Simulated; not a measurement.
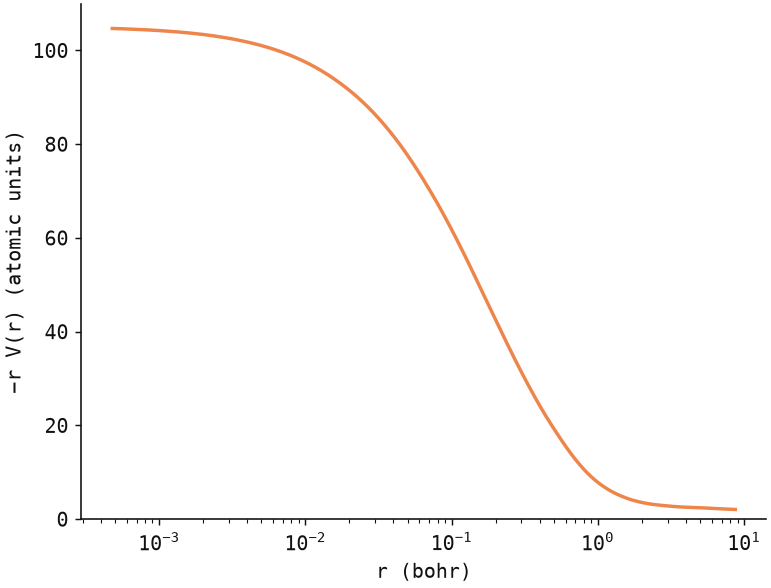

The Db²⁺ ion in the configuration [Rn] 5f14 6d2 7s1. The calculation used the in-house radial solver at this level: scalar-relativistic Kohn-Sham, PBE, spin-unpolarised, spherical densities, finite nucleus.

The plot shows the screened charge −r V(r) of the Kohn-Sham potential.

**What does the plot show?**

Close to the nucleus it reaches 105, near the nuclear charge 105; inside the finite nucleus, left of the plot, it would fall to zero. It falls through 53.5, midway between the nuclear and the ionic charge, at r = 0.14 bohr, and stands at 2.06 at the end of the plot (r = 8.7 bohr); the net charge is +2. The exact potential would level off one unit above the net charge.

Time and hardware: the run behind this took 0.18 s on one thread of Arm Neoverse V2. The host was shared, so the time is rough.
